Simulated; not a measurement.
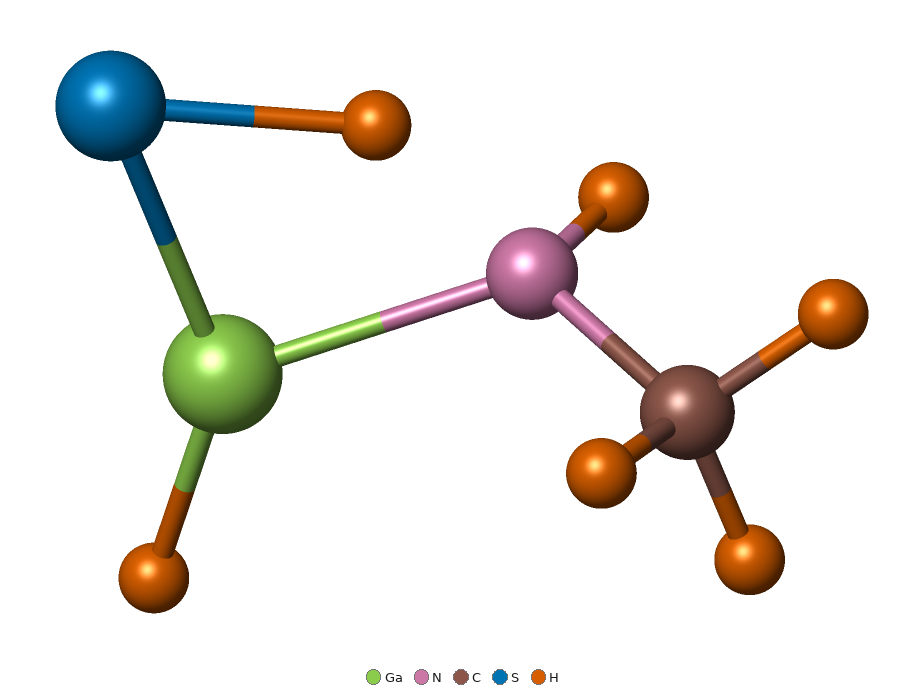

Sticks follow a distance rule. Harmonic vibrations computed with RKS PBE0-D4/def2-TZVP at a stationary point of the same level.

Question: Minimum or transition state?

Answer: A first-order saddle point: one imaginary frequency, 1206i cm⁻¹.

Question: How many vibrational modes are there, and where do they lie?

Answer: 24 modes: 1206i, 76, 187, 194, 366, 444, 490, 534, 580, 692, 1031, 1080, 1128, 1167, 1358, 1452, 1489, 1504, 1531, 2029, 3017, 3080, 3104, 3533 cm⁻¹.

Timing: the PBE0-D4/def2-TZVP vibrational analysis behind this (10 atoms in its input) took 2.4 min (wall time) on 4 threads of Arm Neoverse V1. The host was shared with other jobs. The program was a development build.
